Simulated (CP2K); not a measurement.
# A workflow on MgHClO (SMILES [OH][Mg][Cl])

We compute a structure relaxation (GFN1-xTB), then the harmonic vibrations, then a transition-state search of MgHClO. 

The results are computed with CP2K 2026.2.

4 further runs of the same task are left out: 2 that didn't finish, 2 set aside as unsound or not needed.

## Step 1: The molecule

MgHClO: 4 atoms, total charge 0, spin state singlet. SMILES: `[OH][Mg][Cl]`. Geometry: a GFN2-xTB relaxation, a rough one for these elements and not checked as a minimum. The run starts from this shape.

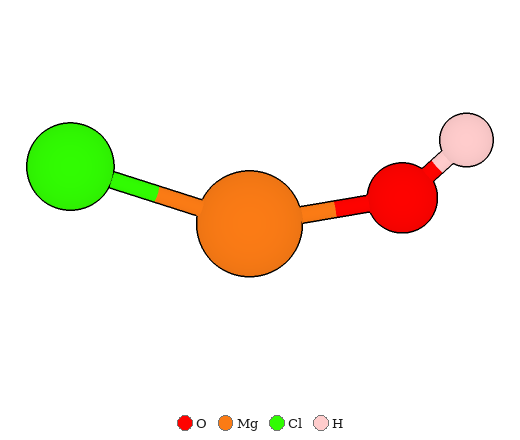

The structure, seen from a chosen angle (oxygen red, magnesium orange, chlorine green, hydrogen pink).

## Step 2: A geometry optimisation at GFN1-xTB (run 1)

molecule.inp reads:

```
&GLOBAL
   PROJECT_NAME molecule
   RUN_TYPE GEO_OPT
   PRINT_LEVEL LOW
&END GLOBAL

&FORCE_EVAL
   METHOD QS
   &DFT
      CHARGE 0
      MULTIPLICITY 1
      &QS
         METHOD XTB
         EPS_DEFAULT 1.0E-10
         &XTB
            GFN_TYPE TBLITE
            &TBLITE
               METHOD GFN1
            &END TBLITE
            CHECK_ATOMIC_CHARGES F
         &END XTB
      &END QS
      &POISSON
         PERIODIC NONE
         POISSON_SOLVER ANALYTIC
      &END POISSON
      &SCF
         SCF_GUESS ATOMIC
         EPS_SCF 1.0E-07
         MAX_SCF 150
         ADDED_MOS 8
         &DIAGONALIZATION
            ALGORITHM STANDARD
         &END DIAGONALIZATION
         &MIXING
            METHOD DIRECT_P_MIXING
            ALPHA 0.4
         &END MIXING
         &SMEAR ON
            METHOD FERMI_DIRAC
            ELECTRONIC_TEMPERATURE [K] 300
         &END SMEAR
      &END SCF
      &PRINT
         &MOMENTS
            PERIODIC F
            REFERENCE COM
            MAX_MOMENT 1
         &END MOMENTS
         &MULLIKEN OFF
         &END MULLIKEN
         &HIRSHFELD OFF
         &END HIRSHFELD
      &END PRINT
   &END DFT
   &SUBSYS
      &CELL
         ABC [angstrom] 13.7 15.9 13.4
         PERIODIC NONE
      &END CELL
      &COORD
         O     -0.308280     1.026570    -0.500160
         Mg     0.467420    -0.461490    -0.228570
         Cl     0.786480    -2.214280     0.900580
         H     -0.945610     1.649190    -0.171850
      &END COORD
      &TOPOLOGY
         &CENTER_COORDINATES
         &END CENTER_COORDINATES
      &END TOPOLOGY
   &END SUBSYS
&END FORCE_EVAL

&MOTION
   &GEO_OPT
      OPTIMIZER LBFGS
      MAX_ITER 100
      MAX_FORCE 1.0E-04
      RMS_FORCE 6.7E-05
   &END GEO_OPT
   &PRINT
      &TRAJECTORY
         &EACH
            GEO_OPT 1
         &END EACH
      &END TRAJECTORY
      &FORCES ON
         &EACH
            GEO_OPT 1
         &END EACH
      &END FORCES
      &RESTART OFF
      &END RESTART
      &RESTART_HISTORY OFF
      &END RESTART_HISTORY
   &END PRINT
&END MOTION
```

On the command line:

```sh
$ OMP_NUM_THREADS=1 cp2k.psmp -i molecule.inp -o molecule.out
```

The program printed:

```text
CP2K| version string:                                       CP2K version 2026.2
[...]
 GLOBAL| Method name                                                        CP2K
[...]
 GLOBAL| Run type                                                        GEO_OPT
[...]
                             - Atoms:                                          4
[...]
                             - Spherical basis functions:                     19
[...]
 Number of electrons:                                                         16
[...]
  *** SCF run converged in    23 steps ***
[...]
 ENERGY| Total FORCE_EVAL ( QS ) energy [hartree]            -10.227894749191778
[...]
 OPT| Step number                                                              1
[...]
 OPT| Total energy [hartree]                                      -10.2281498383
[...]
 OPT| Step number                                                             18
[...]
 OPT| Total energy [hartree]                                      -10.2337902506
[...]
 OPT| Step number                                                             19
[...]
 OPT| Total energy [hartree]                                      -10.2337902892
[...]
 ***                    GEOMETRY OPTIMIZATION COMPLETED                      ***
[...]
  *** SCF run converged in     1 steps ***
[...]
  Fermi energy:                                                -0.36171423391528
[...]
 TB_DIPOLE| Moment [Debye]         -1.67008968       1.36540763       1.15376830
 TB_DIPOLE| Derivative [a.u.]       0.00000000       0.00000000       0.00000000
 ENERGY| Total FORCE_EVAL ( QS ) energy [hartree]            -10.233790289226153
[...]
```

It took 0.62 s on 1 thread of Arm Neoverse V1, shared host.

Steps, from the record of the run:

```
step  energy from the first frame kept (eV)  largest force (eV/Å)
   1                                 0.0000                0.6053
   2                                -0.0085                0.3758
   3                                -0.0200                0.4417
   4                                -0.0323                0.4961
   5                                -0.0554                0.7550
   6                                -0.0808                0.5452
   7                                -0.1051                0.3283
   8                                -0.1164                0.6437
   9                                -0.1294                0.2856
  10                                -0.1322                0.3635
  11                                -0.1341                0.2521
  12                                -0.1414                0.1510
  13                                -0.1500                0.5070
  14                                -0.1528                0.0808
  15                                -0.1532                0.0676
  16                                -0.1534                0.0507
  17                                -0.1535                0.0123
  18                                -0.1535                0.0029
  19                                -0.1535                0.0020
  20                                -0.1535                0.0020
```

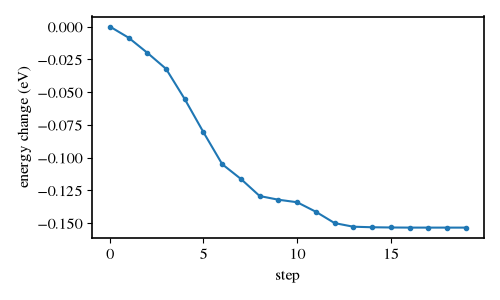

Energy along the run.

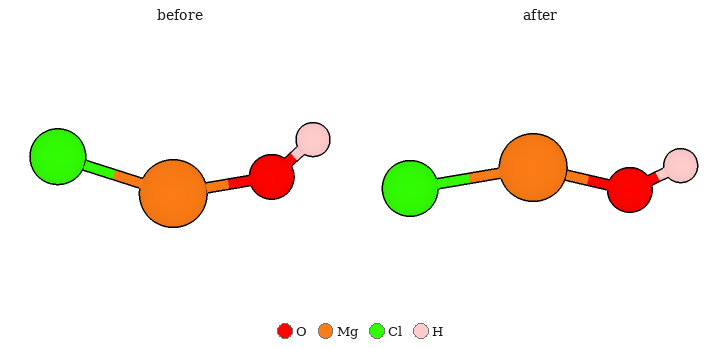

Before and after, at one scale.

After the run. Bond lengths: O1–Mg2 1.722 Å, Mg2–Cl3 2.122 Å, O1–H4 0.955 Å. Angles: O1–Mg2–Cl3 156.4°, Mg2–O1–H4 139.4°.

## Step 3: Vibrational wavenumbers at GFN1-xTB (run 2)

calc.inp reads:

```
&FORCE_EVAL
    METHOD QS
    &DFT
        &QS
            METHOD XTB
            EPS_DEFAULT 1.0E-10
            &XTB
                GFN_TYPE TBLITE
                &TBLITE
                    METHOD GFN1
                &END
                CHECK_ATOMIC_CHARGES F
            &END
        &END
        &POISSON
            PERIODIC NONE
            POISSON_SOLVER ANALYTIC
        &END
        &SCF
            SCF_GUESS ATOMIC
            EPS_SCF 1.0E-08
            MAX_SCF 150
            ADDED_MOS 8
            &DIAGONALIZATION
                ALGORITHM STANDARD
            &END
            &MIXING
                METHOD DIRECT_P_MIXING
                ALPHA 0.4
            &END
            &SMEAR ON
                METHOD FERMI_DIRAC
                ELECTRONIC_TEMPERATURE [K] 300
            &END
        &END
        &PRINT
            &MOMENTS
                PERIODIC F
                REFERENCE COM
                MAX_MOMENT 1
            &END
            &MULLIKEN OFF
            &END
            &HIRSHFELD OFF
            &END
        &END
    &END
    &SUBSYS
        &CELL
            ABC 13.9 16.1 13.2
            PERIODIC NONE
        &END
        &COORD
            O      6.646629     9.237308     5.977593
            Mg     7.008507     7.773269     6.808260
            Cl     7.972771     5.911836     7.139503
            H      6.090363    10.007757     6.073804
        &END
        &TOPOLOGY
            &CENTER_COORDINATES
            &END
        &END
    &END
&END
&VIBRATIONAL_ANALYSIS
    DX 0.02
    INTENSITIES T
    NPROC_REP 1
    &PRINT
        &PROGRAM_RUN_INFO ON
        &END
    &END
&END
&GLOBAL
    PROJECT_NAME calc
    RUN_TYPE VIBRATIONAL_ANALYSIS
    PRINT_LEVEL LOW
&END
```

On the command line:

```sh
$ OMP_NUM_THREADS=1 cp2k.psmp -i calc.inp > calc.out 2>&1
```

The program printed:

```text
CP2K| version string:                                       CP2K version 2026.2
[...]
 GLOBAL| Method name                                                        CP2K
[...]
 GLOBAL| Run type                                           VIBRATIONAL_ANALYSIS
[...]
                             - Atoms:                                          4
[...]
                             - Spherical basis functions:                     19
[...]
  Dipole moment [Debye]
    X=   -0.00059081 Y=    0.00316452 Z=    0.01878877     Total=     0.01906255
 VIB|
[...]
 VIB|Frequency (cm^-1)  9.2980619053E+01    2.2695154879E+02    3.9492981697E+02
 VIB|IR int (KM/Mole)   1.3818962127E+01    1.0342763814E+02    2.7269046148E+01
[...]
 VIB|Frequency (cm^-1)  4.1792158186E+02    7.1516873271E+02    3.7338768939E+03
 VIB|IR int (KM/Mole)   9.7902796804E+01    1.1864220059E+02    9.1822053515E+01
[...]
```

Run time: 0.66 s. Hardware: 1 thread of Arm Neoverse V1, shared host.

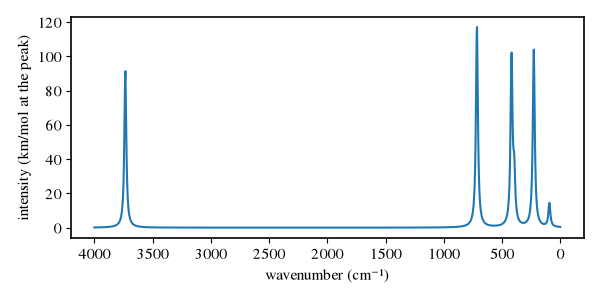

Harmonic infrared spectrum, unscaled, lines broadened by 10 cm⁻¹.

## Step 4: A transition-state search at GFN1-xTB (run 3)

calc.inp reads:

```
&global
    project_name calc
    run_type GEO_OPT
    print_level LOW
&end global
&force_eval
    method QUICKSTEP
    &dft
        charge 0
        multiplicity 1
        &qs
            method XTB
            eps_default 1.0E-10
            &xtb
                gfn_type TBLITE
                &tblite
                    method GFN1
                &end tblite
                check_atomic_charges F
            &end xtb
        &end qs
        &poisson
            periodic NONE
            poisson_solver ANALYTIC
        &end poisson
        &scf
            scf_guess ATOMIC
            eps_scf 1.0E-08
            max_scf 150
            added_mos 8
            &diagonalization
                algorithm STANDARD
            &end diagonalization
            &mixing
                method DIRECT_P_MIXING
                alpha 0.4
            &end mixing
            &smear ON
                method FERMI_DIRAC
                electronic_temperature [K] 300
            &end smear
        &end scf
        &print
            &moments
                periodic F
                reference COM
                max_moment 1
            &end moments
            &mulliken OFF
            &end mulliken
            &hirshfeld OFF
            &end hirshfeld
        &end print
    &end dft
    &subsys
        &cell
            abc [angstrom] 14.3 16.3 13.1
            periodic NONE
        &end cell
        &coord
            O      6.295569     9.479948     6.257890
            Mg     7.357025     7.765067     6.315412
            Cl     7.907171     5.806186     7.331102
            H      5.566253    10.070145     6.769595
        &end coord
        &topology
            &center_coordinates
            &end center_coordinates
        &end topology
    &end subsys
&end force_eval
&motion
    &geo_opt
        type TRANSITION_STATE
        optimizer CG
        max_iter 80
        max_force 6.0E-4
        rms_force 4.0E-4
        &cg
            &line_search
                type 2PNT
                &2pnt
                    max_allowed_step 0.15
                    linmin_grad_only T
                &end 2pnt
            &end line_search
        &end cg
        &transition_state
            method DIMER
            &dimer
                dr [angstrom] 0.01
                interpolate_gradient T
                angle_tolerance [deg] 5.0
                &rot_opt
                    optimizer CG
                    max_iter 10
                    &cg
                        &line_search
                            type 2PNT
                            &2pnt
                                max_allowed_step 0.15
                            &end 2pnt
                        &end line_search
                    &end cg
                &end rot_opt
                &dimer_vector
                     -0.29255   0.20220   0.23358
                      0.29043  -0.00684  -0.41071
                     -0.05467  -0.08804   0.15967
                     -0.43676   0.05199   0.57983
                &end dimer_vector
            &end dimer
        &end transition_state
    &end geo_opt
    &print
        &trajectory
            &each
                geo_opt 1
            &end each
        &end trajectory
        &forces ON
            &each
                geo_opt 1
            &end each
        &end forces
        &restart OFF
        &end restart
        &restart_history OFF
        &end restart_history
    &end print
&end motion
```

On the command line:

```sh
$ OMP_NUM_THREADS=1 cp2k.psmp -i calc.inp > calc.out 2>&1
```

The program printed:

```text
CP2K| version string:                                       CP2K version 2026.2
 CP2K| Input file name                                                  calc.inp

[... 180 lines left out ...]
  Non-self consistent dispersion energy:                       -0.00074510857896
[... 642 lines left out ...]
 TB_DIPOLE| Ref. Point [Bohr]      14.70725057      14.08768272      12.34772506
[... 665 lines left out ...]
 OPT| Convergence limit for maximum gradient                        0.0006000000
[... 655 lines left out ...]
  Step     Update method      Time    Convergence         Total energy    Change
[... 630 lines left out ...]
 write_final_structure: Done!
[... 21 lines left out ...]
 -------------------------------------------------------------------------------
```

Wall time 6.3 s (1 thread of Arm Neoverse V1, shared host).

The iterations ended before the threshold was met.

## Step 5: Outcome

| quantity | value |
| --- | --- |
| run 1, GFN1-xTB: total energy at the end | -10.23379 Eh |
| run 1, GFN1-xTB: dipole moment (from atomic charges alone) | 2.45 D |
| run 2, GFN1-xTB: lowest harmonic wavenumber | 93 cm⁻¹ |
| run 2, GFN1-xTB: highest harmonic wavenumber | 3734 cm⁻¹ |
| run 2, GFN1-xTB: zero-point energy | 33.4 kJ/mol |
| run 3, GFN1-xTB | no result (not converged) |

The dipole (run 1, GFN1-xTB) comes from point charges on the atoms alone, without atomic dipoles, so it is partial. The optimisation (run 1, GFN1-xTB) took 19 steps and changed the energy by -0.160 eV. All 6 modes (run 2, GFN1-xTB) are real, so the shape is a minimum at this level. 1 of the 3 runs did not end normally.
